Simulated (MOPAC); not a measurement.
## Geometry relaxation of C2H10InP

- system: C2H10InP (In(PMe2H)H3)
- method: MNDO, closed shell, COSMO solvent hexane (MOPAC 23.2.5)

The run did not end well. The atoms were displaced at random from an optimised geometry.

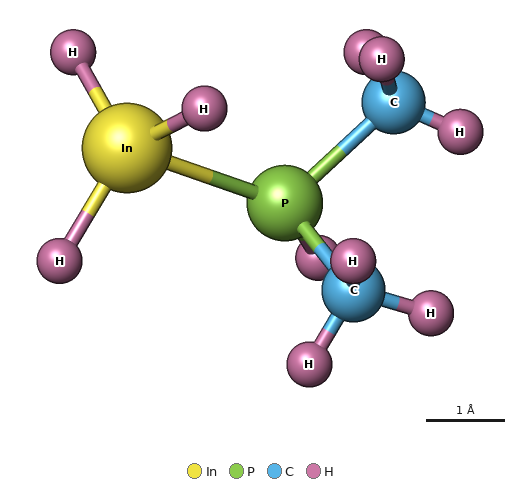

Fig. 1: The starting structure (ball-and-stick view, seen at a tilt). Sticks mark near contacts. Bond lengths as drawn: C–H 0.95 to 1.26 Å, C–P 1.77 to 1.94 Å, H–In 1.56 to 1.73 Å, H–P 1.55 Å and In–P 2.52 Å.

Input file (calc.mop):
```
MNDO SINGLET GNORM=0.05 ITRY=100 CYCLES=3 EPS=1.88 AUX(PRECISION=9) THREADS=1


In    -0.649844 1     0.034904 1    -2.228699 1
P     -0.624142 1    -0.059830 1     0.287617 1
C      0.440099 1    -1.447063 1     1.136501 1
C      0.290306 1     1.346801 1     0.856083 1
H     -1.569669 1    -0.053667 1     1.518882 1
H      0.005649 1    -2.269580 1     0.942180 1
H      0.758018 1    -1.210770 1     2.003585 1
H      1.363432 1    -1.423608 1     0.272171 1
H      1.284850 1     1.544025 1     0.142456 1
H     -0.399935 1     2.219860 1     0.730332 1
H      0.522774 1     1.375862 1     1.939486 1
H      0.907886 1    -0.005684 1    -2.122345 1
H     -1.483992 1     1.500795 1    -2.572059 1
H     -1.378057 1    -1.461407 1    -2.702259 1
```

Launched with:
```bash
mopac calc.mop
```

Output:
```
MOPAC v23.2.5
MNDO CALCULATION RESULTS

 *  MNDO       - The MNDO Hamiltonian to be used
 *  SINGLET    - SPIN STATE DEFINED AS A SINGLET
 *  EPS=1.88   - USE COSMO IMPLICIT SOLVATION MODEL
 *  THREADS=1  - MULTI-THREADING NOT USED
 *  CYCLES=    - DO A MAXIMUM OF 3 STEPS
 *  GNORM      - EXIT WHEN GRADIENT NORM DROPS BELOW 0.050
 *  ITRY=      - DO A MAXIMUM OF   100 ITERATIONS FOR SCF
 *  AUX        - OUTPUT AUXILIARY INFORMATION
MNDO SINGLET GNORM=0.05 ITRY=100 CYCLES=3 EPS=1.88 AUX(PRECISION=9) THREADS=1

   ATOM   CHEMICAL          X               Y               Z
  NUMBER   SYMBOL      (ANGSTROMS)     (ANGSTROMS)     (ANGSTROMS)

     1      In         -0.64984400  *   0.03490400  *  -2.22869900  *
     2       P         -0.62414200  *  -0.05983000  *   0.28761700  *
     3       C          0.44009900  *  -1.44706300  *   1.13650100  *
     4       C          0.29030600  *   1.34680100  *   0.85608300  *
     5       H         -1.56966900  *  -0.05366700  *   1.51888200  *
     6       H          0.00564900  *  -2.26958000  *   0.94218000  *
     7       H          0.75801800  *  -1.21077000  *   2.00358500  *
     8       H          1.36343200  *  -1.42360800  *   0.27217100  *
     9       H          1.28485000  *   1.54402500  *   0.14245600  *
    10       H         -0.39993500  *   2.21986000  *   0.73033200  *
    11       H          0.52277400  *   1.37586200  *   1.93948600  *
    12       H          0.90788600  *  -0.00568400  *  -2.12234500  *
    13       H         -1.48399200  *   1.50079500  *  -2.57205900  *
    14       H         -1.37805700  *  -1.46140700  *  -2.70225900  *

          CARTESIAN COORDINATES

    NO.       ATOM           X           Y           Z

     1        In         -0.6498      0.0349     -2.2287
     2         P         -0.6241     -0.0598      0.2876
     3         C          0.4401     -1.4471      1.1365
     4         C          0.2903      1.3468      0.8561
     5         H         -1.5697     -0.0537      1.5189
     6         H          0.0056     -2.2696      0.9422
     7         H          0.7580     -1.2108      2.0036
     8         H          1.3634     -1.4236      0.2722
     9         H          1.2849      1.5440      0.1425
    10         H         -0.3999      2.2199      0.7303
    11         H          0.5228      1.3759      1.9395
    12         H          0.9079     -0.0057     -2.1223
    13         H         -1.4840      1.5008     -2.5721
    14         H         -1.3781     -1.4614     -2.7023

           Empirical Formula: C2 H10 In P  =    14 atoms

      MOLECULAR POINT GROUP   :   C1

 SINGLET STATE CALCULATION

      RHF CALCULATION, NO. OF DOUBLY OCCUPIED LEVELS = 13

          Geometry optimization using EF

          DIAGONAL MATRIX USED AS START HESSIAN
```

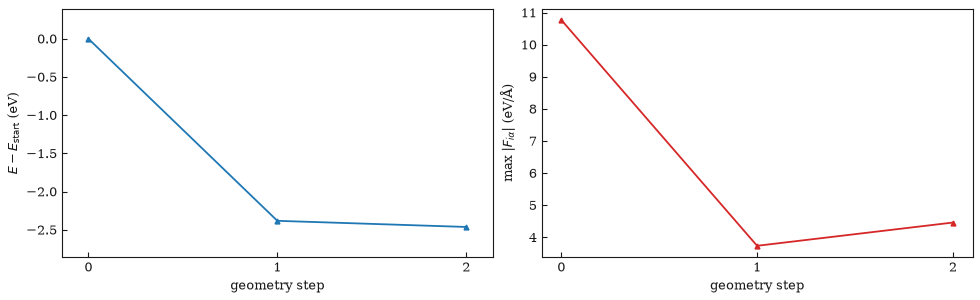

Fig. 2: Progress of the relaxation, step by step (steps are counted from 0).

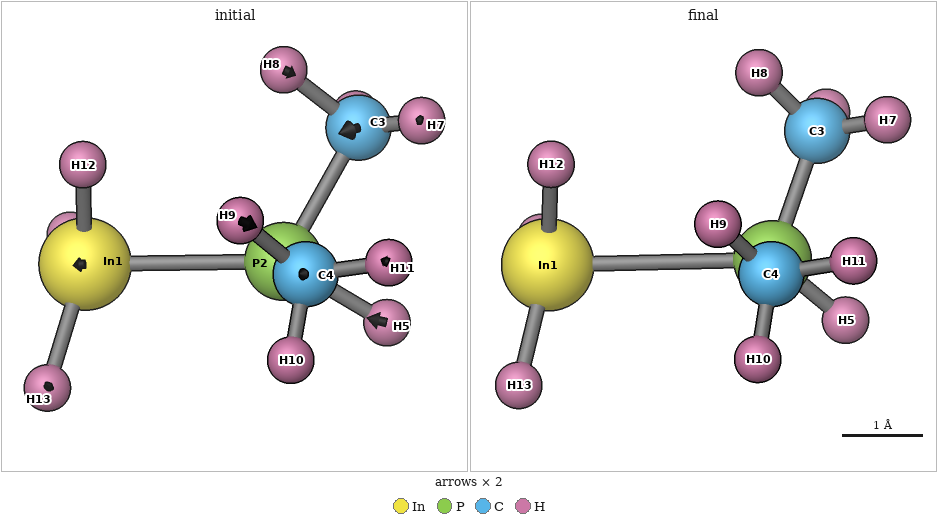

Fig. 3: Before (left) and after (right) the relaxation, at one scale (ball-and-stick view, seen at a tilt). The black arrows give the displacements, magnified 2 times. The relaxation stopped without meeting its thresholds, so the last structure isn't shown to be converged. The atom that moves furthest after the best rigid fit is P2 (0.25 Å). By element the largest moves are P 0.25 Å, C 0.16 Å, H 0.13 Å, In 0.09 Å. Among the contacts that change: In1–P2 2.518 → 2.851 Å, P2–H5 1.552 → 1.248 Å, P2–C3 1.944 → 1.724 Å, C3–H6 0.950 → 1.150 Å. Among the angles that change: C3–P2–H5 89.4° → 107.2°, P2–C3–H8 95.0° → 111.8°, H6–C3–H7 123.6° → 109.1°. The energy falls by 2.463 eV in 2 geometry steps. The largest force component goes from 11 to 4.5 eV/Å. (Atoms are counted from 1 in the order of the input.)

```
 CYCLE:     1 TIME:   0.016 TIME LEFT:  2.00D  GRAD.:   456.507 HEAT:  73.65691
 CYCLE:     2 TIME:   0.008 TIME LEFT:  2.00D  GRAD.:   166.522 HEAT:  18.70446
 CYCLE:     3 TIME:   0.016 TIME LEFT:  2.00D  GRAD.:   215.262 HEAT:  16.84994

          EXCESS NUMBER OF OPTIMIZATION CYCLES

          CURRENT VALUE OF GRADIENT NORM =  156.403148

          CURRENT VALUE OF GEOMETRY

 MNDO SINGLET GNORM=0.05 ITRY=100 CYCLES=3 EPS=1.88 AUX(PRECISION=9) THREADS=1

 In    -0.65816793 +1   0.01956720 +1  -2.30998991 +1
  P    -0.59882136 +1  -0.07294519 +1   0.48798361 +1
  C     0.43722652 +1  -1.40518132 +1   0.96228093 +1
  C     0.29646082 +1   1.40155988 +1   0.89453090 +1
  H    -1.56503458 +1  -0.04881143 +1   1.41637511 +1
  H    -0.05810762 +1  -2.32960540 +1   0.98738825 +1
  H     0.75901302 +1  -1.21316334 +1   2.06694504 +1
  H     1.31318812 +1  -1.41473601 +1   0.37561593 +1
  H     1.20592902 +1   1.49751963 +1   0.28049686 +1
  H    -0.38446540 +1   2.22544212 +1   0.65682943 +1
  H     0.54057902 +1   1.36040863 +1   1.90200799 +1
  H     0.93941988 +1  -0.00402770 +1  -2.11987162 +1
  H    -1.44438728 +1   1.42679250 +1  -2.53479665 +1
  H    -1.35803133 +1  -1.38120440 +1  -2.65296305 +1

 *                                                                            *
 *     Error and normal termination messages reported in this calculation     *
 *                                                                            *
 * EXCESS NUMBER OF OPTIMIZATION CYCLES                                       *
 * JOB ENDED NORMALLY                                                         *
 *                                                                            *

 TOTAL JOB TIME:             0.06 SECONDS

 == MOPAC DONE ==
```

Trajectory as extended XYZ (Å, eV, eV/Å), 3 frames, from step=0 to step=2:
```
14
Properties=species:S:1:pos:R:3:forces:R:3 step=0 energy=3.19407
In   -0.6498    0.0349   -2.2287   -1.7274  -0.2597  -1.7767
P    -0.6241   -0.0598    0.2876    0.5583  -1.5321   7.1563
C     0.4401   -1.4471    1.1365    2.7342   6.4029 -10.7706
C     0.2903    1.3468    0.8561    1.5860   1.5812  -2.4316
H    -1.5697   -0.0537    1.5189    1.3983   0.0353  -3.2225
H     0.0056   -2.2696    0.9422   -3.7764  -6.5909  -0.8366
H     0.7580   -1.2108    2.0036    2.1348   1.7137   6.5627
H     1.3634   -1.4236    0.2722   -2.3744  -0.0924   2.9609
H     1.2849    1.5440    0.1425   -3.0758  -0.7462   2.4565
H    -0.3999    2.2199    0.7303    0.4631  -0.2602  -0.2684
H     0.5228    1.3759    1.9395    0.3890  -0.4649  -0.4628
H     0.9079   -0.0057   -2.1223    0.6417   0.1048  -0.0920
H    -1.4840    1.5008   -2.5721    0.6013  -1.0469   0.3165
H    -1.3781   -1.4614   -2.7023    0.4474   1.1553   0.4084
14
Properties=species:S:1:pos:R:3:forces:R:3 step=1 energy=0.81110
In   -0.6443    0.0284   -2.2414   -1.5992  -0.1545  -1.1358
P    -0.6332   -0.0734    0.3709    0.6067  -0.7277   3.7347
C     0.4391   -1.3926    1.0295    1.4559   2.0037  -1.5657
C     0.3012    1.3556    0.8373    0.8208   1.0981  -0.6409
H    -1.5629   -0.0505    1.4819    0.8925  -0.0379  -1.9906
H    -0.0325   -2.3345    0.9357   -1.0505  -1.4672   0.0695
H     0.7676   -1.1969    2.0804   -0.2292  -0.0951  -0.6976
H     1.3393   -1.4291    0.3105   -1.0176   0.1678   1.2017
H     1.2613    1.5323    0.1742   -2.1323  -0.5648   1.5751
H    -0.3948    2.2171    0.7279    0.3181  -0.0532  -0.3808
H     0.5237    1.3692    1.9372    0.3869  -0.2650  -0.7756
H     0.9146   -0.0088   -2.1192    0.5863   0.0967  -0.0616
H    -1.4739    1.4922   -2.5702    0.5728  -0.9996   0.3070
H    -1.3749   -1.4490   -2.6983    0.3888   0.9987   0.3607
14
Properties=species:S:1:pos:R:3:forces:R:3 step=2 energy=0.73068
In   -0.6512    0.0317   -2.3145   -0.6336  -0.1883   0.2074
P    -0.6311   -0.1041    0.5333    2.3931   1.0672  -3.4577
C     0.4517   -1.3503    1.0291   -1.9696  -3.0721  -3.4853
C     0.3195    1.3793    0.8306   -2.1507  -0.3170   0.9374
H    -1.5464   -0.0519    1.3801   -2.0986   0.0505   2.0080
H    -0.0649   -2.3745    0.9448    0.3770   1.2361   0.1447
H     0.7549   -1.2119    1.9754    1.4978   0.4638   4.4585
H     1.3107   -1.4286    0.3622    0.5010   0.2222  -0.5155
H     1.2130    1.5069    0.2585    0.8262  -0.1096  -0.8443
H    -0.3857    2.2137    0.7085   -0.0223   0.3522  -0.4639
H     0.5304    1.3550    1.8960    0.6670   0.1953   0.8671
H     0.9307   -0.0086   -2.1190    0.1767   0.1069  -0.1137
H    -1.4542    1.4601   -2.5556    0.2938  -0.5302   0.1281
H    -1.3652   -1.4110   -2.6851    0.1421   0.5230   0.1290
```

What the run reported:

- outcome: not converged
- basis functions: 26
- hardware: 1 thread of Arm Neoverse N1, 16 GiB of memory available, shared host
- peak memory: 0.12 GiB

Diagnosis:

Some settings of this run were drawn to be unusual or wrong. The run did not converge. Its last values are not results. Notes on the run: EXCESS NUMBER OF OPTIMIZATION CYCLES.
